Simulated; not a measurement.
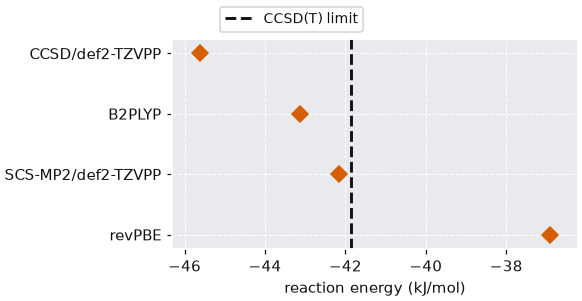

Electronic reaction energy of AlHSCl₂ ([SH][Al]([Cl])[Cl]) + MgBrF ([F][Mg][Br]) → AlHSClF ([F][Al]([SH])[Cl]) + MgBrCl ([Cl][Mg][Br]) (SMILES in brackets) at several levels (functionals in def2-TZVPP unless a basis is named), isolated molecules at PBE0-D4 triple-zeta geometries, minima by their frequencies, no zero-point or thermal terms. The line is frozen-core CCSD(T) at the basis limit (MP2 extrapolated from triple and quadruple zeta, plus CCSD(T) less MP2 in a smaller set). B2PLYP holds a correlation term that converges slowly with the basis, so part of the distance to the limit is basis error. No dispersion term is added to B2PLYP. The distance of CCSD/def2-TZVPP and SCS-MP2/def2-TZVPP to the limit includes basis error.

Which level comes closest to the line (CCSD(T) limit), and which misses most?

Closest SCS-MP2/def2-TZVPP (−42.2 kJ/mol), against −41.8 kJ/mol; farthest revPBE (−36.9 kJ/mol).

What do zero-point energy and temperature add?

Zero-point change 0.6 kJ/mol; at 298.15 K and 1 bar the CCSD(T) limit plus thermal terms gives an enthalpy of reaction of −41.3 and a free energy of −41.5 kJ/mol (harmonic PBE0-D4 modes, ideal gas).

Known limits of this run: no scalar relativity up to krypton; outer-core shells are correlated without core-valence functions, which makes the correlated values less sure.
